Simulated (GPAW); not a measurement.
SiH5 (charge −1): property calculation

- system: SiH5, charge −1
- method: C09-vdW/real-space grid, scalar-relativistic datasets (GPAW 26.7.0)

The geometry comes from this level: GFN2-xTB.

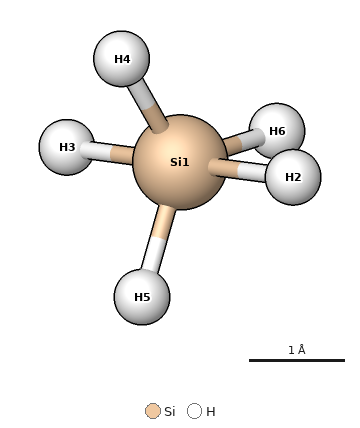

**Figure 1.** The input geometry (ball-and-stick view, seen at a tilt; atoms are numbered from 1 in the order of the input). Bond lengths as drawn: H–Si 1.49 to 1.64 Å.

## Input file (run.py)
```python
from ase.io import read
from gpaw import GPAW
from gpaw.utilities.adjust_cell import adjust_cell

atoms = read('mol.xyz')
adjust_cell(atoms, 7.0, h=0.2)

calc = GPAW(mode='fd',
            h=0.2,
            xc={'name': 'C09-vdW', 'backend': 'libvdwxc'},
            charge=-1,
            maxiter=80,
            txt='-')
atoms.calc = calc

energy = atoms.get_potential_energy()
print(f'Energy                  {energy:.5f} eV')
forces = atoms.get_forces()
print('Forces (eV/Ang)')
for symbol, f in zip(atoms.symbols, forces):
    print(f'{symbol:2} {f[0]:9.4f} {f[1]:9.4f} {f[2]:9.4f}')
homo, lumo = calc.get_homo_lumo()
print(f'HOMO: {homo:.3f} eV')
print(f'LUMO: {lumo:.3f} eV')
print(f'Gap: {lumo - homo:.3f} eV')
```

## File mol.xyz
```
6

Si    -0.000240     0.000230     0.001470
H     -0.019890    -0.007790     1.639910
H      0.021790     0.007860    -1.642440
H      1.490630     0.011850     0.019200
H     -0.757550     1.285100    -0.002620
H     -0.734730    -1.297250    -0.015520
```

Run on 1 thread of Arm Neoverse V2, 24 GiB of memory available, shared host.

Launched with:
```bash
python3 -u run.py | tee run.out
```

## The program's output
```
__  _  _
 | _ |_)|_||  |
 |__||  | ||/\| - 26.7.0

units:  Angstrom and eV
cores:  1
OpenMP: False

Versions:
  Python: 3.12.14
  ASE:    3.29.0
  Numpy:  2.5.5
  Scipy:  1.18.1
  Libxc:  7.0.0

        _gpaw.cpython-312-aarch64-linux-gnu.so

Input parameters:
  mode=FD(),
  charge=-1,
  h=0.2,
  maxiter=80,
  xc=XC(name='C09-vdW', backend='libvdwxc')

Diagonalizing LCAO Hamiltonian
Converting LCAO to fd mode
           .----------------------------------------.
          /|                                        |
         / |                                        |
        /  |                                        |
       /   |                                        |
      /    |                                        |
     /     |                                        |
    /      |                                        |
   /       |                                        |
  /        |                                        |
 *         |                                        |
 |         |                                        |
 |         |                                        |
 |         |                                        |
 |         |              H                         |
 |         |             H                          |
 |         |              Si H                      |
 |         |           H                            |
 |         |              H                         |
 |         |                                        |
 |         |                                        |
 |         |                                        |
 |         .----------------------------------------.
 |        /                                        /
 |       /                                        /
 |      /                                        /
 |     /                                        /
 |    /                                        /
 |   /                                        /
 |  /                                        /
 | /                                        /
 |/                                        /
 *----------------------------------------*

Atoms  # Å, Bohr magnetons
|   | symbol |        x |        y |         z |    initial magnetic moments |
|---|--------|----------|----------|-----------|-----------------------------|
| 0 |     Si | 8.033220 | 8.406305 |  8.802735 | ( 0.0000,  0.0000,  0.0000) |
| 1 |      H | 8.013570 | 8.398285 | 10.441175 | ( 0.0000,  0.0000,  0.0000) |
| 2 |      H | 8.055250 | 8.413935 |  7.158825 | ( 0.0000,  0.0000,  0.0000) |
| 3 |      H | 9.524090 | 8.417925 |  8.820465 | ( 0.0000,  0.0000,  0.0000) |
| 4 |      H | 7.275910 | 9.691175 |  8.798645 | ( 0.0000,  0.0000,  0.0000) |
| 5 |      H | 7.298730 | 7.108825 |  8.785745 | ( 0.0000,  0.0000,  0.0000) |

Unit cell  # Å
| periodic |         x |         y |         z |   lengths |    angles |
|----------|-----------|-----------|-----------|-----------|-----------|
|       no | 16.800000 |  0.000000 |  0.000000 | 16.800000 | 90.000000 |
|       no |  0.000000 | 16.800000 |  0.000000 | 16.800000 | 90.000000 |
|       no |  0.000000 |  0.000000 | 17.600000 | 17.600000 | 90.000000 |

Number of symmetries: 1
Symmetry operations  # r_c * U_cc + t_c -> r_c
|   | kind |            matrix            |
|---|------|------------------------------|
| 0 |  E   |  1, 0, 0,  0, 1, 0,  0, 0, 1 |

BZ-sampling:
  Number of BZ points: 1
  Number of IBZ points: 1

  Monkhorst-Pack size: [1, 1, 1]
  Monkhorst-Pack shift: [0, 0, 0]

K-points  # in reciprocal-cell coordinates
|   |                                coordinates |     weight |
|---|--------------------------------------------|------------|
| 0 | (  0.00000000,   0.00000000,   0.00000000) | 1.00000000 |

Uniform wave function grid shape: (np.int64(83), np.int64(83), np.int64(87))
Spin-components: 1 (collinear spins)
Bands:           9
Projectors:      20
Spin-degeneracy: 2
Datatype:        float64

  Storage: CPU
  Wave functions: 43_152_696 bytes (43_152_696 per core)

Parallelization:
  kpt:    1
  domain: 1
  band:   1

Density:
  Valence electrons: 9.0
  Components: 1
  Grid points: [84 84 88]
  Charge: -1.0  # |e|

Potential:
  Grid points: [84 84 88]

species:
  Si:
    name:    Silicon
    Z:       14.0
    valence: 4
    core:    10
    charge:  0.0  # [|e|]
    file:    Si.PBE.gz
    compensation charges:
      type: gauss
      rc: 0.33  # [Å]
      lmax: 2
    cutoffs:
      filter: 1.86  # [Å]
      core: 2.06  # [Å]
    projectors
    | kind |    occ | energy [eV] | rcut [Å] |
    |------|--------|-------------|----------|
    |   3s |  2.000 |     -10.812 |    1.058 |
    |   3p |  2.000 |      -4.081 |    1.058 |
    |    s |        |      16.399 |    1.058 |
    |    p |        |      23.130 |    1.058 |
    |    d |        |       0.000 |    1.058 |

    Using partial waves for Si as LCAO basis

  H:
    name:    Hydrogen
    Z:       1.0
    valence: 1
    core:    0
    charge:  0.0  # [|e|]
    file:    H.PBE.gz
    compensation charges:
      type: gauss
      rc: 0.15  # [Å]
      lmax: 2
    cutoffs:
      filter: 0.85  # [Å]
      core: 0.53  # [Å]
    projectors
    | kind |    occ | energy [eV] | rcut [Å] |
    |------|--------|-------------|----------|
    |   1s |  1.000 |      -6.494 |    0.476 |
    |    s |        |      20.717 |    0.476 |
    |    p |        |       0.000 |    0.476 |

    Using partial waves for H as LCAO basis

Reference energy: -7948.795061  # eV

eigensolver:
  PPCG
  Converge bands: occupied
  niter=2

density mixing:
  MSR1-Mixer
  Pratt-step length: 0.05
  Maximum mixing coefficient: 0.75
  Old densities: 10
  SVD Regularization: 0.005
  Good broyden scale: 1.0
  Trust region scale: 1.0
  Backstep threshold: 4.0
  History deletion threshold: 6.0
  Fourier metric: weight=20.0, sigma=0.015

occupation numbers:
  # Zero width

FastPoissonSolver using
    Stencil: 6*3+1=19 point O(h^6) finite-difference Laplacian
    FFT axes: []
    FST axes: [np.int64(0), np.int64(1), np.int64(2)]

xc functional:
  name: vdW-C09 with libvdwxc
  Mode: serial
  Semilocal: GGA_X_C09X+LDA_C_PW with 2 nearest neighbor stencil
  Corresponding non-local functional: vdW-DF
  Local blocksize: 168 x 168 x 176
  PAW datasets: PBE
interpolation: tri-quintic # 5. degree polynomial

Initialization done in: 8.690 s

convergence criteria:
- Maximum [total energy] change in last 3 cyles: 0.0005 eV / valence electron
- Maximum integral of absolute [dens]ity change: 0.0001 electrons / valence electron
- Maximum integral of absolute [eigenst]ate change: 4e-08 eV^2 / valence electron
maximum number of iterations: 80

SCF iterations
|iter     |     time |      energy | eigst |  dens |
|---------|----------|-------------|-------|-------|
|iter:   1| 00:00:10 |  -14.138745 | +1.07 |       |
|iter:   2| 00:00:16 |  -14.102743 | -0.14 | -0.60 |
|iter:   3| 00:00:23 |  -13.556534 | +0.28 | -0.62 |
|iter:   4| 00:00:30 |  -13.586683 | -0.43 | -1.31 |
|iter:   5| 00:00:36 |  -13.596208 | -1.22 | -1.65 |
|iter:   6| 00:00:43 |  -13.598157 | -1.59 | -2.02 |
|iter:   7| 00:00:49 |  -13.598637c| -2.00 | -2.57 |
|iter:   8| 00:00:56 |  -13.598930c| -2.38 | -2.96 |
|iter:   9| 00:01:03 |  -13.599081c| -2.65 | -3.16 |
|iter:  10| 00:01:10 |  -13.599149c| -3.02 | -3.55 |
|iter:  11| 00:01:16 |  -13.599179c| -3.27 | -3.46 |
|iter:  12| 00:01:23 |  -13.599193c| -3.55 | -3.44 |
|iter:  13| 00:01:30 |  -13.599199c| -3.97 | -3.78 |
|iter:  14| 00:01:36 |  -13.599203c| -4.26 | -4.13c|
|iter:  15| 00:01:43 |  -13.599204c| -4.55 | -4.12c|
|iter:  16| 00:01:50 |  -13.599205c| -4.81 | -4.13c|
|iter:  17| 00:01:56 |  -13.599206c| -5.16 | -4.72c|
|iter:  18| 00:02:03 |  -13.599206c| -5.41 | -4.81c|
|iter:  19| 00:02:10 |  -13.599206c| -5.69 | -4.84c|
|iter:  20| 00:02:16 |  -13.599206c| -5.96 | -5.17c|
|iter:  21| 00:02:23 |  -13.599206c| -6.26 | -5.17c|
|iter:  22| 00:02:30 |  -13.599206c| -6.51 | -5.56c|
|iter:  23| 00:02:37 |  -13.599206c| -6.84 | -5.59c|
|iter:  24| 00:02:44 |  -13.599206c| -7.07 | -5.22c|
|iter:  25| 00:02:51 |  -13.599206c| -7.39 | -5.62c|
|iter:  26| 00:02:57 |  -13.599206c| -7.61c| -5.63c|

Converged in 26 steps
SCF loop duration: 168.243 s (6.471 s/step)
Energy contributions relative to reference atoms: (reference = -7948.795061)

Energy contributions:
  Kinetic:          24.487778
  Coulomb:         -21.634915
  Zero:             -0.095430
  External:          0.000000
  Xc:              -16.356639
  Entropy:           0.000000
  Spinorbit:         0.000000
  ----------------------------
  Free energy:     -13.599206
  Extrapolated:    -13.599206

dipole moment: (-8.030150, -8.406180, -8.794724)  # |e|*Ang

Fermi level: 1.606
Eigenvalues  # (at kpt = [0.000, 0.000, 0.000])
| band index |      eig [eV] | occ [0-2] |
|------------|---------------|-----------|
|          0 |        -7.418 |     2.000 |
|          1 |        -2.778 |     2.000 |
|          2 |        -2.775 |     2.000 |
|          3 |        -2.044 |     2.000 |
|          4 |         1.056 |     2.000 |
|          5 |         2.156 |     0.000 |
|          6 |         2.363 |     0.000 |
|          7 |         2.766 |     0.000 |
|          8 |         2.988 |     0.000 |

Gap: 1.100 eV
Transition (v -> c):
  (s=0, k=0, n=4, [0.00, 0.00, 0.00]) -> (s=0, k=0, n=5, [0.00, 0.00, 0.00])
No difference between direct/indirect transitions
vacuum-level: 0.000  # V
Energy                  -13.59921 eV

Forces  # eV/Ang
|        x |        y |        z |
|----------|----------|----------|
|  0.00976 | -0.00100 | -0.03294 |  # Si   0
| -0.00294 | -0.00032 |  0.14711 |  # H    1
| -0.00242 | -0.00346 | -0.11496 |  # H    2
|  0.70864 |  0.00796 |  0.01143 |  # H    3
| -0.36018 |  0.61312 | -0.00349 |  # H    4
| -0.35375 | -0.63009 | -0.00582 |  # H    5

Force computation time: 0.071  # s
Forces (eV/Ang)
Si    0.0098   -0.0010   -0.0329
H    -0.0029   -0.0003    0.1471
H    -0.0024   -0.0035   -0.1150
H     0.7086    0.0080    0.0114
H    -0.3602    0.6131   -0.0035
H    -0.3538   -0.6301   -0.0058
HOMO: 1.056 eV
LUMO: 2.156 eV
Gap: 1.100 eV
```

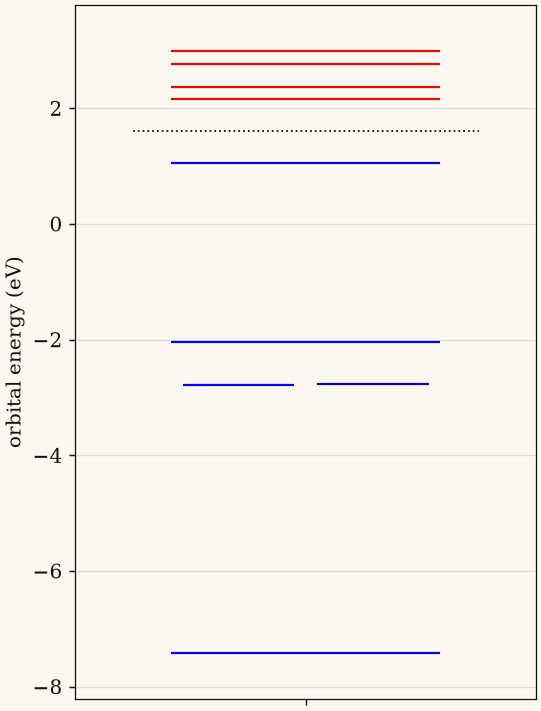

**Figure 2.** Orbital energies near the frontier; the dotted line parts filled from empty levels, and levels within 0.02 eV of each other stand side by side. Highest filled 1.06 eV, lowest empty 2.16 eV, 1.10 eV apart.

## Results in brief

```json
{"quantity": "outcome", "value": "converged"}
{"quantity": "energy relative to the program's reference atoms", "value": "−13.5992 eV"}
{"quantity": "largest force", "value": "0.723 eV/Å"}
{"quantity": "HOMO", "value": "1.06 eV"}
{"quantity": "LUMO", "value": "2.16 eV"}
{"quantity": "wall time", "value": "3 min"}
{"quantity": "peak memory", "value": "2.3 GiB"}
```

## Notes

Settings noted for this run: vacuum set to 7.0 (from 5.0). Further notes kept with the run: highest occupied level above vacuum.
